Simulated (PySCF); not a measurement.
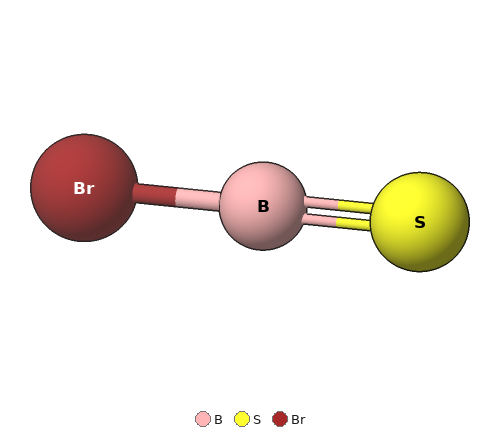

The computed structure is the end point of a PBE0/def2-TZVP optimisation. Properties computed with RKS-based PBE0, B def2-TZVP, S def2-TZVP, Br def2-TZVP; non-relativistic; density fitting (PySCF 2.14.0).

Question: What is the dipole moment?

Answer: 1.82 D.

Question: Give the HOMO energy (Kohn–Sham orbital) at this level.

Answer: −8.19 eV.

Question: What is the mean static polarisability?

Answer: 50.7 bohr³.

Question: Estimate the HOMO–LUMO gap.

Answer: 7.13 eV.

The PySCF run behind this (3 atoms in its input) took 13 s (wall time) on 4 threads (processor not recorded).
